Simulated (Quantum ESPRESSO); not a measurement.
**Carriers in CdTe**

How do electrons and holes move in CdTe? Find the band edges, their curvature and the transport coefficients against doping.

Program: Quantum ESPRESSO 7.5. Level of theory: DFT PBEsol, scalar-relativistic, plane waves, GBRV ultrasoft pseudopotentials. Results are calculated unless marked as measured.

## 1. Set-up

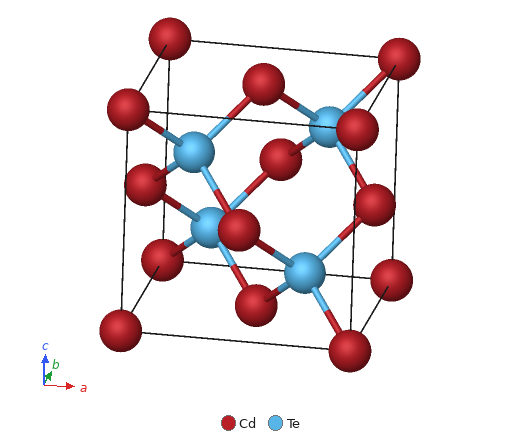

Start, viewed slightly off an axis; cadmium red, tellurium blue. This picture shows the conventional cell, with its axes. Bonds to atoms that aren't drawn are left out. Some periodic images of atoms are drawn too.

## 2. A first look on a coarse mesh

A coarse mesh with broad smearing shows cheaply whether there is a gap and how far the cell is from rest. The later settings follow from it.

probe.in reads:

```
&control
   calculation = 'scf'
   prefix = 'x'
   outdir = './tmp'
   pseudo_dir = './pseudo'
   tprnfor = .true.
   tstress = .true.
   verbosity = 'high'
/
&system
   ibrav = 0
   nat = 2
   ntyp = 2
   ecutwfc = 40.0
   ecutrho = 240.0
   occupations = 'smearing'
   smearing = 'gaussian'
   degauss = 0.01
/
&electrons
   conv_thr = 1.0d-07
   mixing_beta = 0.7
   electron_maxstep = 100
/
ATOMIC_SPECIES
 Cd    112.4140  Cd.upf
 Te    127.6000  Te.upf
CELL_PARAMETERS angstrom
     0.000000000    3.241000000    3.241000000
     3.241000000    0.000000000    3.241000000
     3.241000000    3.241000000    0.000000000
ATOMIC_POSITIONS crystal
 Cd     0.000000000   0.000000000   0.000000000
 Te     0.250000000   0.250000000   0.250000000
K_POINTS automatic
 6 6 6 0 0 0
```

The run is started by

```console
OMP_NUM_THREADS=1 mpirun -n 4 pw.x -nk 4 -in probe.in > probe.out
```

The log of the run:

```text
Program PWSCF v.7.5

     This program is part of the open-source Quantum ESPRESSO suite
     for quantum simulation of materials; please cite
         "P. Giannozzi et al., J. Phys.:Condens. Matter 21 395502 (2009);
         "P. Giannozzi et al., J. Phys.:Condens. Matter 29 465901 (2017);
         "P. Giannozzi et al., J. Chem. Phys. 152 154105 (2020);
     in publications or presentations arising from this work. More details at

     Message from routine setup:
     using ibrav=0 with symmetry is DISCOURAGED, use correct ibrav instead

     G-vector sticks info
     --------------------
     sticks:   dense  smooth     PW     G-vecs:    dense   smooth      PW
     Sum        1237     835    253                28811    15665    2685

     Using Slab Decomposition

     bravais-lattice index     =            0
     lattice parameter (alat)  =       8.6615  a.u.
     unit-cell volume          =     459.4769 (a.u.)^3
     number of atoms/cell      =            2
     number of atomic types    =            2
     number of electrons       =        18.00
     number of Kohn-Sham states=           13
     kinetic-energy cutoff     =      40.0000  Ry
     charge density cutoff     =     240.0000  Ry
     scf convergence threshold =      1.0E-07
     mixing beta               =       0.7000
     number of iterations used =            8  plain     mixing
     Exchange-correlation= SLA  PW   PSX  PSC
                           (   1   4  10   8   0   0   0)

     celldm(1)=   8.661496  celldm(2)=   0.000000  celldm(3)=   0.000000
     celldm(4)=   0.000000  celldm(5)=   0.000000  celldm(6)=   0.000000

     crystal axes: (cart. coord. in units of alat)
               a(1) = (   0.000000   0.707107   0.707107 )
               a(2) = (   0.707107   0.000000   0.707107 )
               a(3) = (   0.707107   0.707107   0.000000 )

     reciprocal axes: (cart. coord. in units 2 pi/alat)
               b(1) = ( -0.707107  0.707107  0.707107 )
               b(2) = (  0.707107 -0.707107  0.707107 )
               b(3) = (  0.707107  0.707107 -0.707107 )

     PseudoPot. # 1 for Cd read from file:
     ./pseudo/Cd.upf
     Pseudo is Ultrasoft + core correction, Zval = 12.0
     Using radial grid of  889 points,  6 beta functions with:
                l(1) =   0
                l(2) =   0
                l(3) =   1
                l(4) =   1
                l(5) =   2
                l(6) =   2
     Q(r) pseudized with  6 coefficients,  rinner =    1.000   1.000   1.000
                                                       1.000   1.000

     PseudoPot. # 2 for Te read from file:
     ./pseudo/Te.upf
     Pseudo is Ultrasoft + core correction, Zval =  6.0
     Using radial grid of  891 points,  5 beta functions with:
                l(1) =   0
                l(2) =   0
                l(3) =   1
                l(4) =   1
                l(5) =   2
     Q(r) pseudized with  6 coefficients,  rinner =    1.800   1.800   1.800
                                                       1.800   1.800

     atomic species   valence    mass     pseudopotential
     Cd               12.00   112.41400     Cd( 1.00)
     Te                6.00   127.60000     Te( 1.00)

     24 Sym. Ops. (no inversion) found

                                    s                        frac. trans.

      isym =  1     identity

 cryst.   s( 1) = (     1          0          0      )
                  (     0          1          0      )
                  (     0          0          1      )

 cart.    s( 1) = (  1.0000000 -0.0000000  0.0000000 )
                  ( -0.0000000  1.0000000  0.0000000 )
                  ( -0.0000000  0.0000000  1.0000000 )

      isym =  2     180 deg rotation - cart. axis [0,0,1]

 cryst.   s( 2) = (     0          1         -1      )
                  (     1          0         -1      )
                  (     0          0         -1      )

 cart.    s( 2) = ( -1.0000000  0.0000000  0.0000000 )
                  (  0.0000000 -1.0000000  0.0000000 )
                  (  0.0000000 -0.0000000  1.0000000 )

      isym =  3     180 deg rotation - cart. axis [0,1,0]

 cryst.   s( 3) = (     0         -1          1      )
                  (     0         -1          0      )
                  (     1         -1          0      )

 cart.    s( 3) = ( -1.0000000 -0.0000000 -0.0000000 )
                  (  0.0000000  1.0000000 -0.0000000 )
                  (  0.0000000  0.0000000 -1.0000000 )

      isym =  4     180 deg rotation - cart. axis [1,0,0]

 cryst.   s( 4) = (    -1          0          0      )
                  (    -1          0          1      )
                  (    -1          1          0      )

 cart.    s( 4) = (  1.0000000  0.0000000 -0.0000000 )
                  ( -0.0000000 -1.0000000 -0.0000000 )
                  ( -0.0000000 -0.0000000 -1.0000000 )

      isym =  5     120 deg rotation - cart. axis [-1,-1,-1]

 cryst.   s( 5) = (     0          0          1      )
[...]
cart.    s( 5) = (  0.0000000  1.0000000 -0.0000000 )
[...]
isym =  6     120 deg rotation - cart. axis [-1,1,1]

 cryst.   s( 6) = (     1         -1          0      )
[...]
cart.    s( 6) = ( -0.0000000 -1.0000000 -0.0000000 )
[...]
isym =  7     120 deg rotation - cart. axis [1,1,-1]

 cryst.   s( 7) = (    -1          1          0      )
[...]
cart.    s( 7) = ( -0.0000000  1.0000000  0.0000000 )
[...]
isym =  8     120 deg rotation - cart. axis [1,-1,1]

 cryst.   s( 8) = (     0          0         -1      )
[...]
cart.    s( 8) = (  0.0000000 -1.0000000  0.0000000 )
[...]
isym =  9     120 deg rotation - cart. axis [1,1,1]

 cryst.   s( 9) = (     0          1          0      )
[...]
cart.    s( 9) = ( -0.0000000  0.0000000  1.0000000 )
[...]
isym = 10     120 deg rotation - cart. axis [-1,1,-1]

 cryst.   s(10) = (    -1          0          1      )
[...]
cart.    s(10) = (  0.0000000 -0.0000000  1.0000000 )
[...]
isym = 11     120 deg rotation - cart. axis [1,-1,-1]

 cryst.   s(11) = (     1          0         -1      )
[...]
cart.    s(11) = (  0.0000000  0.0000000 -1.0000000 )
[...]
isym = 12     120 deg rotation - cart. axis [-1,-1,1]

 cryst.   s(12) = (     0         -1          0      )
[...]
cart.    s(12) = ( -0.0000000 -0.0000000 -1.0000000 )
[...]
-6.0756  -3.1686  -3.1686  -3.1274  -2.9514  -2.9329   3.2386   4.4013
     4.4013   7.4444   8.6057  10.4920  10.4920

     occupation numbers
     1.0000   1.0000   1.0000   1.0000   1.0000   1.0000   1.0000   1.0000
     1.0000   0.0000   0.0000   0.0000   0.0000

          k = 0.3536 0.1179-0.1179 (  1971 PWs)   bands (ev):

    -5.9040  -3.1430  -3.1313  -2.9953  -2.9251  -2.8735   1.8482   3.8682
     3.9867   7.8035   8.9630  10.6446  11.0719

     occupation numbers
     1.0000   1.0000   1.0000   1.0000   1.0000   1.0000   1.0000   1.0000
     1.0000   0.0000   0.0000   0.0000   0.0000

          k =-0.2357-0.4714 0.4714 (  1962 PWs)   bands (ev):

    -5.7686  -3.1281  -3.1155  -2.9570  -2.9260  -2.5730   0.7484   3.3343
     3.9039   7.7039   9.6214  10.8849  11.5235

     occupation numbers
     1.0000   1.0000   1.0000   1.0000   1.0000   1.0000   1.0000   1.0000
     1.0000   0.0000   0.0000   0.0000   0.0000

          k =-0.1179-0.3536 0.3536 (  1960 PWs)   bands (ev):

    -5.8020  -3.1297  -3.1292  -2.9434  -2.9422  -2.6573   1.0164   3.1974
     4.2059   7.7629   9.8646  10.5843  11.2766

     occupation numbers
     1.0000   1.0000   1.0000   1.0000   1.0000   1.0000   1.0000   1.0000
     1.0000   0.0000   0.0000   0.0000   0.0000

          k = 0.0000-0.2357 0.2357 (  1957 PWs)   bands (ev):

[...]
occupation numbers
[...]
k = 0.4714 0.0000-0.0000 (  1980 PWs)   bands (ev):

[...]
occupation numbers
[...]
k =-0.1179-0.5893 0.5893 (  1965 PWs)   bands (ev):

[...]
occupation numbers
[...]
k =-0.0000-0.4714 0.4714 (  1963 PWs)   bands (ev):

[...]
occupation numbers
[...]
k =-0.7071 0.0000 0.0000 (  1964 PWs)   bands (ev):

    -5.6726  -3.0505  -3.0383  -3.0383  -2.9040  -2.4643   0.6600   3.1259
     3.1259   7.4872   7.5822  13.7260  14.1736

     occupation numbers
     1.0000   1.0000   1.0000   1.0000   1.0000   1.0000   1.0000   1.0000
     1.0000   0.0000   0.0000   0.0000   0.0000

          k =-0.2357-0.4714 0.7071 (  1961 PWs)   bands (ev):

    -5.7702  -3.1092  -3.1008  -2.9843  -2.9251  -2.6348   1.1847   2.9074
     3.6761   8.5173   9.0607  10.2146  12.3942

     occupation numbers
     1.0000   1.0000   1.0000   1.0000   1.0000   1.0000   1.0000   1.0000
     1.0000   0.0000   0.0000   0.0000   0.0000

          k =-0.1179-0.3536 0.5893 (  1962 PWs)   bands (ev):

    -5.7054  -3.1015  -3.0854  -2.9662  -2.9347  -2.4444   0.7876   2.5899
     3.3886   8.6503   9.5354  10.6867  12.2588

     occupation numbers
     1.0000   1.0000   1.0000   1.0000   1.0000   1.0000   1.0000   1.0000
     1.0000   0.0000   0.0000   0.0000   0.0000

          k =-0.7071 0.2357 0.0000 (  1948 PWs)   bands (ev):

    -5.6738  -3.0716  -3.0712  -2.9904  -2.9236  -2.3977   0.7444   2.7734
     2.8524   8.6464   8.6948  11.6571  11.9002

     occupation numbers
     1.0000   1.0000   1.0000   1.0000   1.0000   1.0000   1.0000   1.0000
     1.0000   0.0000   0.0000   0.0000   0.0000

     the Fermi energy is     5.3597 ev

!    total energy              =    -140.97452539 Ry
     estimated scf accuracy    <       0.00000010 Ry
     smearing contrib. (-TS)   =      -0.00000031 Ry
     internal energy E=F+TS    =    -140.97452508 Ry

     The total energy is F=E-TS. E is the sum of the following terms:
     one-electron contribution =     -46.48481571 Ry
     hartree contribution      =      35.71222066 Ry
     xc contribution           =     -53.40070307 Ry
     ewald contribution        =     -76.80122696 Ry

     convergence has been achieved in   8 iterations

     negative rho (up, down):  2.241E-02 0.000E+00

     Forces acting on atoms (cartesian axes, Ry/au):

     atom    1 type  1   force =    -0.00000000    0.00000000    0.00000000
     atom    2 type  2   force =     0.00000000   -0.00000000   -0.00000000
     The non-local contrib.  to forces
     atom    1 type  1   force =     0.00000000   -0.00000000    0.00000000
     atom    2 type  2   force =    -0.00000000   -0.00000000    0.00000000
     The ionic contribution  to forces
     atom    1 type  1   force =    -0.00000000   -0.00000000   -0.00000000
     atom    2 type  2   force =    -0.00000000    0.00000000   -0.00000000
     The local contribution  to forces
     atom    1 type  1   force =    -0.00000000   -0.00000000   -0.00000000
     atom    2 type  2   force =     0.00000000    0.00000000   -0.00000000
     The core correction contribution to forces
     atom    1 type  1   force =     0.00000000   -0.00000000    0.00000000
     atom    2 type  2   force =    -0.00000000   -0.00000000    0.00000000
     The Hubbard contrib.    to forces
     atom    1 type  1   force =     0.00000000    0.00000000    0.00000000
     atom    2 type  2   force =     0.00000000    0.00000000    0.00000000
     The SCF correction term to forces
     atom    1 type  1   force =     0.00000000    0.00000000   -0.00000000
     atom    2 type  2   force =     0.00000000   -0.00000000   -0.00000000

     Total force =     0.000000     Total SCF correction =     0.000000

     Computing stress (Cartesian axis) and pressure

     negative rho (up, down):  2.241E-02 0.000E+00
          total   stress  (Ry/bohr**3)                   (kbar)     P=        1.31
   0.00000892   0.00000000   0.00000000            1.31        0.00        0.00
   0.00000000   0.00000892   0.00000000            0.00        1.31        0.00
   0.00000000   0.00000000   0.00000892            0.00        0.00        1.31

     kinetic stress (kbar)   6944.08     -0.00     -0.00
                               -0.00   6944.08      0.00
                               -0.00      0.00   6944.08

     local   stress (kbar)   3939.93     -0.00      0.00
                               -0.00   3939.93      0.00
                                0.00      0.00   3939.93

     nonloc. stress (kbar)  -3597.33     -0.00      0.00
                               -0.00  -3597.33      0.00
                                0.00      0.00  -3597.33

     hartree stress (kbar)   3811.18     -0.00     -0.00
                               -0.00   3811.18      0.00
                               -0.00      0.00   3811.18

     exc-cor stress (kbar)   8469.35      0.00     -0.00
                                0.00   8469.35     -0.00
                               -0.00     -0.00   8469.35

     corecor stress (kbar) -11369.72      0.00      0.00
                                0.00 -11369.72      0.00
                                0.00      0.00 -11369.72

     ewald   stress (kbar)  -8196.17      0.00      0.00
                                0.00  -8196.17      0.00
                                0.00      0.00  -8196.17

     hubbard stress (kbar)      0.00      0.00      0.00
                                0.00      0.00      0.00
                                0.00      0.00      0.00

     DFT-D   stress (kbar)      0.00      0.00      0.00
[...]
XDM     stress (kbar)      0.00      0.00      0.00
[...]
dft-nl  stress (kbar)      0.00      0.00      0.00
                                0.00      0.00      0.00
                                0.00      0.00      0.00

     TS-vdW  stress (kbar)      0.00      0.00      0.00
                                0.00      0.00      0.00
                                0.00      0.00      0.00

     MDB     stress (kbar)      0.00      0.00      0.00
                                0.00      0.00      0.00
                                0.00      0.00      0.00

     3D-RISM stress (kbar)      0.00      0.00      0.00
                                0.00      0.00      0.00
                                0.00      0.00      0.00

     Writing all to output data dir ./tmp/x.save/ :
     XML data file, charge density, pseudopotentials, collected wavefunctions

   JOB DONE.
```

It took 3.5 s on 4 MPI ranks of Arm Neoverse V2, shared host; peak memory 0.08 GiB; 13 s of CPU time.

This step gave:

| Item | Value |
| --- | --- |
| free energy | -1918.0561 eV |
| energy per atom | -959.0281 eV |
| volume per atom | 34.04 Å³ |
| pressure | 0.131 GPa |
| gap on the ground-state mesh | 0.6478 eV |

The cell starts near rest (0.1 GPa), and the mesh shows a gap of 0.65 eV.

(Continued in part 2 of 5.)

[Launcher and loader lines and one remark on files are left out of these logs.]

[Logs are printed without paths, hosts, clocks, repeated set-up lines and the standing remarks that a program may print on its own settings, such as how far it seeks lower states.]

[Hosts, paths, dates, database ids (printed as entryN), source tags and the programs' standing remarks are cut or masked in the printed files.]
